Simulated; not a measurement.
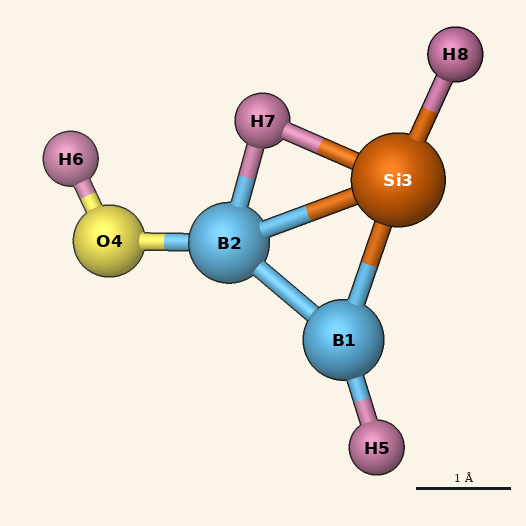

Atoms carry their numbers in the input. The geometry was computed by an optimisation with PBE-D4/def2-SVP. No frequency run is at hand to confirm it as a minimum.

### How are the neighbours of atom 4 arranged?

O4 has 2 neighbours (B2 at 1.37, H6 at 0.97 Å); the arrangement is bent.

### Which bond is the longest?

B2–Si3, 2.071 Å.

### What is the dihedral angle Si3–B1–B2–O4?

180° in size, that is anti.

Run time: the calculation behind this (8 atoms in its input) took 34 s on 2 threads of Intel Xeon Platinum 8488C. The host was shared with other jobs. The program was a development build.
